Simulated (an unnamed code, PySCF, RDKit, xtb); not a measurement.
# GaGeSiHF+: a search for the lowest isomer, part 2 of 2

Task: start from the formula GaGeSiHF+ (charge +1), draw up candidate structures, narrow them down in stages, and characterise the one that lies lowest at 400 K.

xtb, the unnamed code and PySCF; isolated molecules. Earlier steps stand in the parts before.

**10. The final energy**

Each finalist gets a single point at CCSD(T)/def2-SVP + MP2/def2-TZVPP - MP2/def2-SVP.

c549b, CCSD(T)/def2-SVP:

Input file input.yaml:

```yaml
basis:
  gaussian:
    orbitals: def2-SVP
crystal:
  periodic: [false, false, false]
  atoms:
    - {symbol: F, position_ang: [-3.200438, 1.465013, -3.585364]}
    - {symbol: Ga, position_ang: [-2.115214, -2.591139, 0.208570]}
    - {symbol: Ge, position_ang: [-3.892821, -1.261472, -1.561072]}
    - {symbol: Si, position_ang: [-2.543576, 0.481768, -2.516249]}
    - {symbol: H, position_ang: [-1.124310, 0.902389, -2.337713]}
total_charge: 1
magnetization:
  spin_polarized: true
  initial_magnetization: 2
correlation:
  method: ccsd_t
  frozen_orbitals: {Ge: 9, H: 0, F: 1, Ga: 9, Si: 5}
scf:
  omitted_lower_state_checks: [cluster_reference]
```

On the command line:

```
$ dft run input.yaml --threads 1 --pin off --max-ram 2610MiB --events-out events.jsonl --progress --plain --runs-dir runs
```

Log, cut to the lines that bear on the results:

```text
Warning: RAYON_NUM_THREADS=1 ignored (pool sized by the plan → 1); use --threads N
Functional definition: HF
  name "HF"
[...]
980 factors; integrals over basis functions are off by at most 1.1e-3 eV
[...]
mean field -119367.41309064 eV, -4386.6715209425 hartree, gradient 9.4e-6 eV, S^2 2.058629; 4 other end points of the search recorded, 0 dependent functions left out
24 core orbitals not correlated: weight in the atoms' cores, before any rotation towards them, 1.000 or more for the frozen orbitals, at most 0.000 for the correlated occupied ones
reference -119367.41309064 eV, -4386.6715209425 hartree; 20, 18 occupied and 57, 59 virtual orbitals, 980 factors
second order -17.21400529 eV of doubles, -0.00000000 eV of singles
cycle   1  -16.84192633 eV  change    3.7e-1 eV  update   1.3e-1
[...]
cycle  12  -17.62818986 eV  change   -1.6e-5 eV  update   3.4e-5
perturbative correction -0.54747339 eV, -0.0201192758 hartree
Total energy: -119385.58875389 eV, -4387.3394642470 hartree
Checks for a lower state left out: cluster_reference
```

Run time: 2.2 min. Hardware: 1 thread of AMD EPYC (Zen 3), shared host; peak memory 0.73 GiB.

**11. c549b at MP2/def2-TZVPP**

Edit input.yaml of step 10 so:

```diff
@@ -2,3 +2,3 @@
   gaussian:
-    orbitals: def2-SVP
+    orbitals: def2-TZVPP
 crystal:
@@ -16,5 +16,3 @@
 correlation:
-  method: ccsd_t
+  method: mp2
   frozen_orbitals: {Ge: 9, H: 0, F: 1, Ga: 9, Si: 5}
-scf:
-  omitted_lower_state_checks: [cluster_reference]
```

On the command line:

```
$ dft run input.yaml --threads 1 --pin off --max-ram 2610MiB --events-out events.jsonl --progress --plain --runs-dir runs
```

Log, cut to the lines that bear on the results:

```text
Warning: RAYON_NUM_THREADS=1 ignored (pool sized by the plan → 1); use --threads N
Functional definition: HF
  name "HF"
[...]
1179 factors; integrals over basis functions are off by at most 9.6e-4 eV
[...]
mean field -119387.97814123 eV, -4387.4272726120 hartree, gradient 1.7e-6 eV, S^2 2.061077; 2 other end points of the search recorded, 0 dependent functions left out
24 core orbitals not correlated: weight in the atoms' cores, before any rotation towards them, 1.000 or more for the frozen orbitals, at most 0.000 for the correlated occupied ones
reference -119387.97814123 eV, -4387.4272726120 hartree; 20, 18 occupied and 139, 141 virtual orbitals, 1179 factors
second order -20.01222510 eV of doubles, -0.00000000 eV of singles
Total energy: -119407.99036633 eV, -4388.1627083196 hartree
```

It took 51 s on 1 thread of AMD EPYC (Zen 3), shared host; peak memory 0.56 GiB.

**12. c864a at CCSD(T)/def2-SVP**

Input file input.yaml:

```yaml
crystal:
  periodic: [false, false, false]
  atoms:
    - symbol: F
      position_ang: [1.132518, 2.809352, 3.071370]
    - symbol: Ga
      position_ang: [-2.945684, 0.234908, 2.084009]
    - symbol: Ge
      position_ang: [-0.679408, 1.307853, 0.690128]
    - symbol: Si
      position_ang: [1.248368, 2.584990, 1.490086]
    - symbol: H
      position_ang: [-0.383110, 1.196911, -0.846032]
basis:
  gaussian:
    orbitals: def2-SVP
total_charge: 1
magnetization:
  spin_polarized: true
  initial_magnetization: 2
correlation:
  method: ccsd_t
  frozen_orbitals: {Ge: 9, H: 0, F: 1, Ga: 9, Si: 5}
scf:
  omitted_lower_state_checks: [cluster_reference]
```

On the command line:

```
$ dft run input.yaml --threads 1 --pin off --max-ram 2610MiB --events-out events.jsonl --progress --plain --runs-dir runs
```

Log, cut to the lines that bear on the results:

```text
Warning: RAYON_NUM_THREADS=1 ignored (pool sized by the plan → 1); use --threads N
Functional definition: HF
  name "HF"
[...]
980 factors; integrals over basis functions are off by at most 1.4e-3 eV
[...]
mean field -119366.91306681 eV, -4386.6531454054 hartree, gradient 3.9e-6 eV, S^2 2.064886; 8 other end points of the search recorded, 0 dependent functions left out
24 core orbitals not correlated: weight in the atoms' cores, before any rotation towards them, 1.000 or more for the frozen orbitals, at most 0.000 for the correlated occupied ones
reference -119366.91306681 eV, -4386.6531454054 hartree; 20, 18 occupied and 57, 59 virtual orbitals, 980 factors
second order -17.33206808 eV of doubles, -0.00000000 eV of singles
cycle   1  -16.95229450 eV  change    3.8e-1 eV  update   1.4e-1
[...]
cycle  15  -17.79951311 eV  change   -1.6e-5 eV  update   1.2e-5
perturbative correction -0.57506876 eV, -0.0211333871 hartree
Total energy: -119385.28764868 eV, -4387.3283988345 hartree
Checks for a lower state left out: cluster_reference
```

Wall time 2.6 min (1 thread of AMD EPYC (Zen 3), shared host); peak memory 0.74 GiB.

For c291ar the log finds that unrestricted Hartree-Fock orbitals lie lower, a sign to watch the closed-shell reference there.

**13. Free energies and the winner**

Energies in kcal/mol from c549b; G adds the thermal terms to the CCSD(T)/def2-SVP + MP2/def2-TZVPP - MP2/def2-SVP energy. The columns left of the relaxed level are at the tight-binding geometries, except for labels with r, relaxed at the screening level.

```csv
label,SMILES,spin,r2SCAN-D4/def2-SVP,B3LYP/6-31G*,HF/def2-SVP,MP2/def2-SVP,CCSD(T)/def2-SVP + MP2/def2-TZVPP - MP2/def2-SVP,G,share at equilibrium,T1
c549b,[F][SiH][Ge][Ga] ‡,triplet,0.0,0.0,0.0,0.0,0.0,0.0,69.3 %,0.017
c291ar,F[Si]1=[Ge+][GaH]1,singlet,-1.2,12.9,31.7,-5.6,-1.6,0.6,30.7 %,0.015
c864a,[F][Si][GeH][Ga] ‡,triplet,10.7,7.6,11.5,8.8,8.8,6.7,< 0.1 %,0.019
```

‡ marks the bonded skeleton alone, with all bonds drawn single: no Lewis structure was assigned that passes a check against the bond lengths.

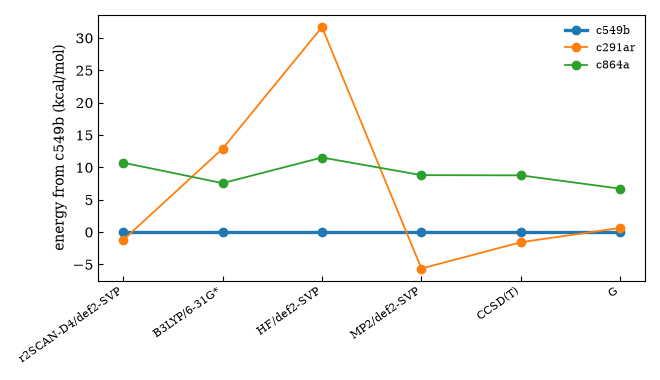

The finalists at each level, measured from c549b.

Lowest found: c549b, `[F][SiH][Ge][Ga]` ‡, a triplet of point group Cs. Bond lengths: Ga2–Ge3 2.839 Å, F1–Si4 1.594 Å, Ge3–Si4 2.402 Å, Si4–H5 1.491 Å. Angles: Ga2–Ge3–Si4 103.7°, F1–Si4–Ge3 118.9°, F1–Si4–H5 107.4°, Ge3–Si4–H5 133.8°.

```xyz
5

F    -3.2004    1.4650   -3.5854
Ga   -2.1152   -2.5911    0.2086
Ge   -3.8928   -1.2615   -1.5611
Si   -2.5436    0.4818   -2.5162
H    -1.1243    0.9024   -2.3377
```

‡ marks the bonded skeleton alone, with all bonds drawn single: no Lewis structure was assigned that passes a check against the bond lengths.

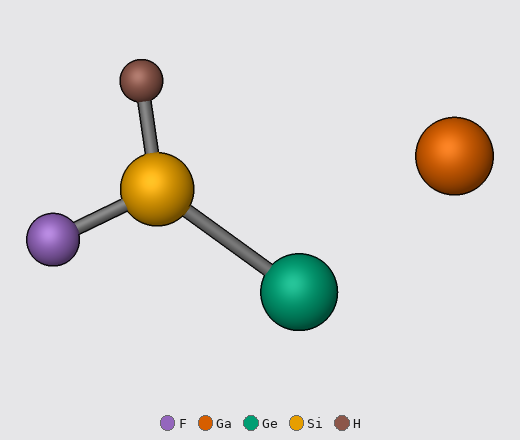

The lowest structure found, seen from a chosen angle (fluorine purple, gallium orange, germanium teal, silicon amber, hydrogen brown).

**14. Density, orbitals and dipole (PBE0/def2-TZVPD)**

Input file input.yaml:

```yaml
basis:
  gaussian:
    orbitals: def2-TZVPD
crystal:
  periodic: [false, false, false]
  atoms:
    - {symbol: F, position_ang: [-3.200438, 1.465013, -3.585364]}
    - {symbol: Ga, position_ang: [-2.115214, -2.591139, 0.208570]}
    - {symbol: Ge, position_ang: [-3.892821, -1.261472, -1.561072]}
    - {symbol: Si, position_ang: [-2.543576, 0.481768, -2.516249]}
    - {symbol: H, position_ang: [-1.124310, 0.902389, -2.337713]}
hamiltonian:
  xc: {name: PBE0}
magnetization:
  spin_polarized: true
  initial_magnetization: 2
output: {forces: true, orbitals: {seedname: orbitals}}
total_charge: 1
```

On the command line:

```
$ dft run input.yaml --threads 1 --pin off --max-ram 2610MiB --events-out events.jsonl --progress --plain --runs-dir runs
```

Log, cut to the lines that bear on the results:

```text
Warning: RAYON_NUM_THREADS=1 ignored (pool sized by the plan → 1); use --threads N
Functional definition: PBE0
  name "PBE0"
[...]
1394 factors; their error is unknown
[...]
mean field -119481.83186041 eV, -4390.8763331757 hartree, gradient 6.1e-5 eV, S^2 2.011188; 0 other end points of the search recorded, 0 dependent functions left out
[...]
reference -119481.83189801 eV, -4390.8763345573 hartree; 44, 42 occupied and 156, 158 virtual orbitals, 1394 factors
[...]
Atom 0 at    -3.200438     1.465013    -3.585364 Å, force     0.331458    -0.469041     0.517357 eV/Å
Atom 1 at    -2.115214    -2.591139     0.208570 Å, force    -0.063349     0.075810    -0.086521 eV/Å
Atom 2 at    -3.892821    -1.261472    -1.561072 Å, force     0.250828     0.227644    -0.097264 eV/Å
Atom 3 at    -2.543576     0.481768    -2.516249 Å, force    -0.438621     0.154238    -0.294065 eV/Å
Atom 4 at    -1.124310     0.902389    -2.337713 Å, force    -0.080316     0.011350    -0.039508 eV/Å
Dipole moment:     0.545055    -0.381723     0.522199 e Å
```

Run time: 69 s. Hardware: 1 thread of AMD EPYC (Zen 3), shared host; peak memory 0.76 GiB.

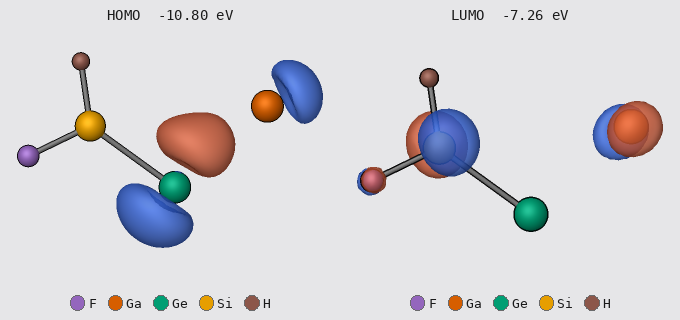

Frontier orbitals of this run (spin up), surfaces at ±0.2 Å^-3/2.

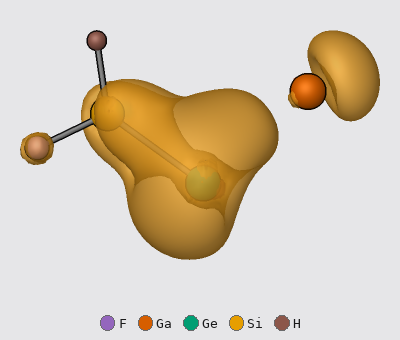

Spin density, surfaces at ±0.03 e/Å³.

**15. Frequencies after a tight-binding relaxation (GFN2-xTB)**

Input file start.xyz:

```xyz
5
c549b
F     -3.200438     1.465013    -3.585364
Ga    -2.115214    -2.591139     0.208570
Ge    -3.892821    -1.261472    -1.561072
Si    -2.543576     0.481768    -2.516249
H     -1.124310     0.902389    -2.337713
```

On the command line:

```
$ xtb start.xyz --gfn 2 --ohess tight --chrg 1 --uhf 2
```

Log, cut to the lines that bear on the results:

```text
[...]
         ::                     SUMMARY                     ::
         :::::::::::::::::::::::::::::::::::::::::::::::::::::
         :: total energy              -9.718284740205 Eh    ::
         :: gradient norm              0.000078228026 Eh/a0 ::
         :: HOMO-LUMO gap              1.739617956069 eV    ::
         ::.................................................::
         :: SCC energy                -9.744999484454 Eh    ::
         :: -> isotropic ES            0.102361082570 Eh    ::
         :: -> anisotropic ES         -0.006215417430 Eh    ::
         :: -> anisotropic XC         -0.007113713507 Eh    ::
         :: -> dispersion             -0.003805269228 Eh    ::
         :: repulsion energy           0.026714744249 Eh    ::
         :: add. restraining           0.000000000000 Eh    ::
         :: total charge               1.000000000000 e     ::
         :::::::::::::::::::::::::::::::::::::::::::::::::::::
[...]
          | TOTAL ENERGY               -9.718284740201 Eh   |
          | TOTAL ENTHALPY             -9.699586745359 Eh   |
          | TOTAL FREE ENERGY          -9.741530245940 Eh   |
          | GRADIENT NORM               0.000078206348 Eh/α |
[...]
```

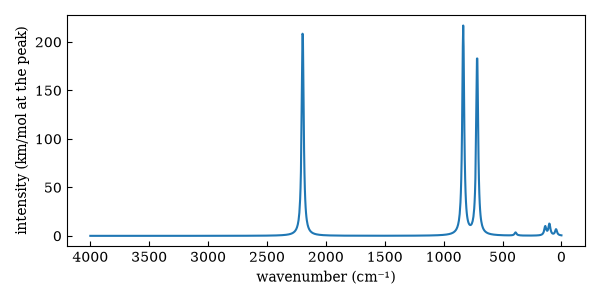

Harmonic infrared spectrum, unscaled, lines broadened by 10 cm⁻¹.

**16. One electron fewer at the same geometry (PBE0/def2-TZVPD)**

Input file input.yaml:

```yaml
basis:
  gaussian: {orbitals: def2-TZVPD}
crystal:
  periodic: [false, false, false]
  atoms:
    - {symbol: F, position_ang: [-3.200438, 1.465013, -3.585364]}
    - {symbol: Ga, position_ang: [-2.115214, -2.591139, 0.208570]}
    - {symbol: Ge, position_ang: [-3.892821, -1.261472, -1.561072]}
    - {symbol: Si, position_ang: [-2.543576, 0.481768, -2.516249]}
    - {symbol: H, position_ang: [-1.124310, 0.902389, -2.337713]}
total_charge: 2
magnetization: {spin_polarized: true, initial_magnetization: 1}
hamiltonian: {xc: pbe0}
```

On the command line:

```
$ dft run input.yaml --threads 1 --pin off --max-ram 2610MiB --events-out events.jsonl --progress --plain --runs-dir runs
```

Log, cut to the lines that bear on the results:

```text
Warning: RAYON_NUM_THREADS=1 ignored (pool sized by the plan → 1); use --threads N
Functional definition: PBE0
  name "PBE0"
[...]
1394 factors; their error is unknown
[...]
mean field -119469.18149568 eV, -4390.4114408467 hartree, gradient 3.3e-6 eV, S^2 0.755717; 5 other end points of the search recorded, 0 dependent functions left out
reference -119469.18153687 eV, -4390.4114423603 hartree; 43, 42 occupied and 157, 158 virtual orbitals, 1394 factors
Total energy: -119469.18153687 eV, -4390.4114423603 hartree
```

Wall time 3.4 min (1 thread of AMD EPYC (Zen 3), shared host); peak memory 1.2 GiB.

Difference from the parent: 12.65 eV. Only this spin of the product was run; a higher spin can lie lower.

**17. One electron more at the same geometry (PBE0/def2-TZVPD)**

Edit input.yaml of step 16 so:

```diff
@@ -1,3 +1 @@
-basis:
-  gaussian: {orbitals: def2-TZVPD}
 crystal:
@@ -10,4 +8,6 @@
     - {symbol: H, position_ang: [-1.124310, 0.902389, -2.337713]}
-total_charge: 2
+basis:
+  gaussian: {orbitals: def2-TZVPD}
 magnetization: {spin_polarized: true, initial_magnetization: 1}
-hamiltonian: {xc: pbe0}
+hamiltonian: {xc: {name: PBE0}}
+scf: {lower_state_search: off}
```

On the command line:

```
$ dft run input.yaml --threads 1 --pin off --max-ram 2610MiB --events-out events.jsonl --progress --plain --runs-dir runs
```

Log, cut to the lines that bear on the results:

```text
Warning: RAYON_NUM_THREADS=1 ignored (pool sized by the plan → 1); use --threads N
Functional definition: PBE0
  name "PBE0"
[...]
1394 factors; their error is unknown
[...]
mean field -119488.45496946 eV, -4391.1197279439 hartree, gradient 6.5e-6 eV, S^2 0.814838; 0 other end points of the search recorded, 0 dependent functions left out
reference -119488.45500501 eV, -4391.1197292503 hartree; 44, 43 occupied and 156, 157 virtual orbitals, 1394 factors
Total energy: -119488.45500501 eV, -4391.1197292503 hartree
Checks for a lower state left out: stability, starts, cluster_reference, orbital_swaps, neighbouring_geometries, increment
```

Run time: 58 s. Hardware: 1 thread of AMD EPYC (Zen 3), shared host; peak memory 0.66 GiB.

Parent less the species with the added electron: 6.62 eV.

**18. The singlet at the same geometry (PBE0/def2-TZVPD)**

Edit input.yaml of step 17 so:

```diff
@@ -9,5 +9,6 @@
 basis:
-  gaussian: {orbitals: def2-TZVPD}
-magnetization: {spin_polarized: true, initial_magnetization: 1}
-hamiltonian: {xc: {name: PBE0}}
-scf: {lower_state_search: off}
+  gaussian:
+    orbitals: def2-TZVPD
+hamiltonian:
+  xc: pbe0
+total_charge: 1
```

On the command line:

```
$ dft run input.yaml --threads 1 --pin off --max-ram 2610MiB --events-out events.jsonl --progress --plain --runs-dir runs
```

Log, cut to the lines that bear on the results:

```text
Warning: RAYON_NUM_THREADS=1 ignored (pool sized by the plan → 1); use --threads N
Functional definition: PBE0
  name "PBE0"
[...]
1394 factors; their error is unknown
[...]
mean field -119481.04668271 eV, -4390.8474784275 hartree, gradient 8.8e-6 eV, S^2 0.000000; 3 other end points of the search recorded, 0 dependent functions left out
reference -119481.04671792 eV, -4390.8474797212 hartree; 43, 43 occupied and 157, 157 virtual orbitals, 1394 factors
Total energy: -119481.04671792 eV, -4390.8474797212 hartree
```

Run time: 96 s. Hardware: 1 thread of AMD EPYC (Zen 3), shared host; peak memory 0.65 GiB.

It lies 0.79 eV above the triplet.

**19. What came out**

The summary covers parts 1 to 2.

```
                                                    quantity                                                                                value
                                      lowest structure found                                                      [F][SiH][Ge][Ga] ‡, triplet, Cs
                                               next finalist                                F[Si]1=[Ge+][GaH]1, singlet, 0.6 kcal/mol higher in G
                   share at equilibrium, among the finalists                                                                               69.3 %
                                                      funnel  92 starts, 41 minima at GFN2-xTB, 18 screening runs, 5 rescued, 6 relaxed, 3 ranked
     harmonic wavenumbers, lowest and highest (B3LYP/6-31G*)                                                                     31 and 2241 cm⁻¹
                         rotational constants, same geometry                                                        0.1596, 0.02494, 0.02157 cm⁻¹
        HOMO energy (highest over α and β) (PBE0/def2-TZVPD)                                                                            -10.80 eV
         LUMO energy (lowest over α and β) (PBE0/def2-TZVPD)                                                                             -8.20 eV
vertical ionisation energy (to the doublet ion of charge +2)                                                                             12.65 eV
              vertical recombination energy (electron added)                                                                              6.62 eV
                               vertical singlet less triplet                                                                             +0.79 eV
```

In words: `[F][SiH][Ge][Ga]` ‡ comes out lowest. Its margin of 0.6 kcal/mol is inside the likely error of CCSD(T)/def2-SVP + MP2/def2-TZVPP - MP2/def2-SVP with harmonic terms (about 1.5 kcal/mol), so the order of the first two is not settled. The thermal terms turn the order: in electronic energy alone `F[Si]1=[Ge+][GaH]1` is lowest. With modes this soft, harmonic terms can't settle so small a difference. B3LYP/6-31G* and HF/def2-SVP already put its bonding pattern lowest among the structures in one piece; r2SCAN-D4/def2-SVP and MP2/def2-SVP favour the singlet F[Si]1=[Ge+][GaH]1. Lowest found is not proven lowest: the search is finite, and each finalist counts with one conformer.

‡ marks the bonded skeleton alone, with all bonds drawn single: no Lewis structure was assigned that passes a check against the bond lengths.
